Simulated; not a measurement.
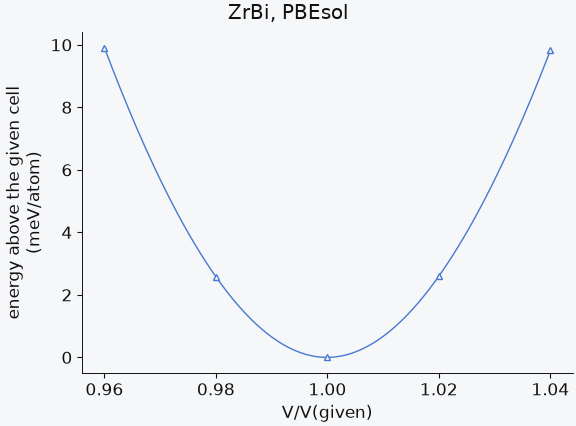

Plotted: energy above the given cell against V/V(given) for ZrBi, space group P-6m2 (No. 187) (cell built by us, not taken from a database).

The given structure:
```
Zr Bi
1.0
     3.84295    0.00000    0.00000
    -1.92148    3.32809    0.00000
     0.00000    0.00000    3.97915
Zr Bi
1 1
Direct
  0.00000 0.00000 0.00000
  0.66667 0.33333 0.50000
```

How it was computed, with an electronic-structure code: plane-wave density functional theory, PAW datasets, Gaussian smearing 0.05 eV: equation of state, the given cell scaled in volume with shape and atoms relaxed at each volume. Level: PBEsol, no spin polarisation.

```json
{"setting": "PAW set", "value": "soft_2"}
{"setting": "wave cutoff", "value": "420 eV"}
{"setting": "k mesh", "value": "10×10×8"}
```

V(given) is 25.45 Å³/atom.

From this curve and the settings, what does the calculation give for the pressure at the same points?

The pressure falls from 3.198 GPa at V/V(given) 0.96 to −2.882 GPa at 1.04, and changes sign near 1.00.

| V/V(given) | pressure (GPa) |
| --- | --- |
| 0.96 | 3.198 |
| 0.98 | 1.653 |
| 1.00 | −0.004 |
| 1.02 | −1.515 |
| 1.04 | −2.882 |

Keep in mind: no fit given, since scatter or the place of the minimum failed its tests.

Wall-clock times with 2 atoms in the input, where recorded: PBEsol fixed-volume relaxation (4 runs), 9.6 to 15 s each; PBEsol single point, 17 s. They ran on 4 threads (processor not recorded). The times give a sense of scale, and aren't a controlled comparison. The program was a development build.
